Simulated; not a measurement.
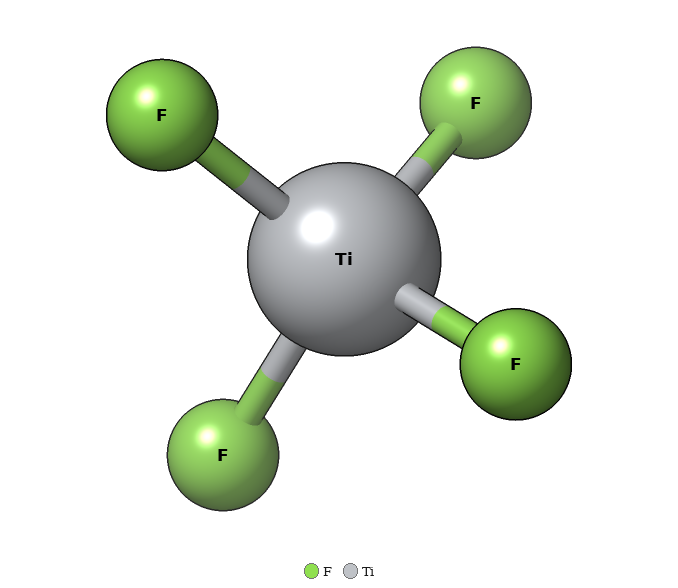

Charge 0, singlet. The geometry was computed by an optimisation with PBE0-D4/def2-TZVP. No frequency run is at hand to confirm it as a minimum. Level of theory: RKS PBE0-D4/def2-TZVPPD.

Q: Give the HOMO–LUMO gap at this level.

A: 9.43 eV.

Q: What is the HOMO energy (Kohn–Sham orbital)?

A: −12.53 eV.

The PBE0-D4/def2-TZVPPD run behind this (5 atoms in its input) took 6 s on 2 threads of AMD EPYC 7R13. The host was shared, so the time is rough. The program was a development build.
